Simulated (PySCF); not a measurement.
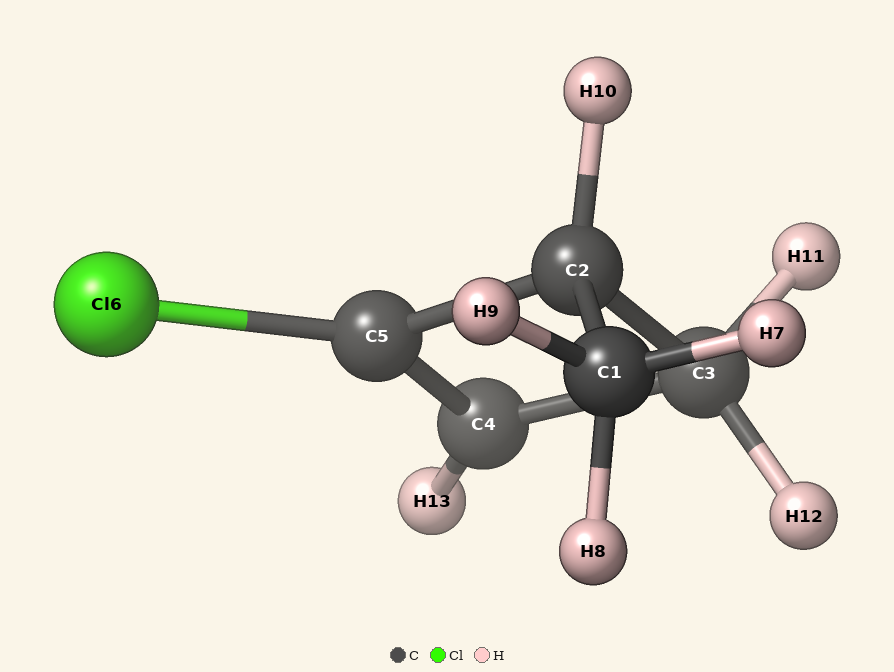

Depth is shown by fading: the farther an atom, the more it takes the colour of the background. Computed geometry: PBE0-D3(BJ)/def2-SVP optimisation. No frequency run is at hand to confirm it as a minimum.

Question: How is the 4-membered ring C2–C3–C4–C5 puckered?

Answer: It is planar. The Cremer–Pople amplitude Q is 0.00 Å.

Question: Give the torsion angles round the ring, beginning with the bond from its second to its third atom.

Answer: 0°, 0°, 0°, 0°.

Run time: the PBE0-D3(BJ)/def2-SVP geometry optimisation behind this (13 atoms in its input) took 22 s of wall time on one thread (processor not recorded).
